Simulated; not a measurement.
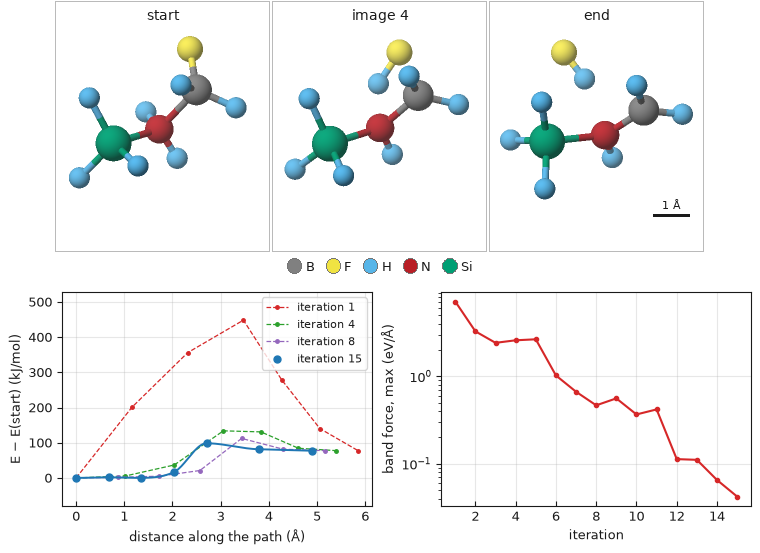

A nudged-elastic-band calculation for BSiNH$_{7}$F. Images are numbered from 0 (start) to 6 (end). The plot follows the band through its iterations. A ball-and-stick model, seen from a free direction.

These are results of an electronic-structure code, RKS PBE-D4/cc-pVDZ, not measurements. Run with 5 movable images; climbing image; force threshold 0.05 eV/Å; iteration limit 60; starting path through a guess of the saddle point.

Judge this run.

Answer. The run is converged, with reservations. The band converged in 15 iterations. The largest component of the band force went from 7.2 to 0.042 eV/Å. The climbing image converged on the top of the path. Its vibrational analysis gives one imaginary mode (468i cm⁻¹), as a transition state must have. The first iteration put the highest image at 448.1 kJ/mol. Forward barrier 98.4 kJ/mol, backward barrier 20.9 kJ/mol, with image 4 at the top; the reaction energy is +77.5 kJ/mol.

Wall time of the runs: PBE-D4/cc-pVDZ vibrational analysis, 57 s; PBE-D4/cc-pVDZ path search (11 atoms), 1.9 min. They ran on 2 threads of Arm Neoverse V2. The times give a sense of scale, and aren't a controlled comparison. The hosts were shared with other jobs. The program was a development build.
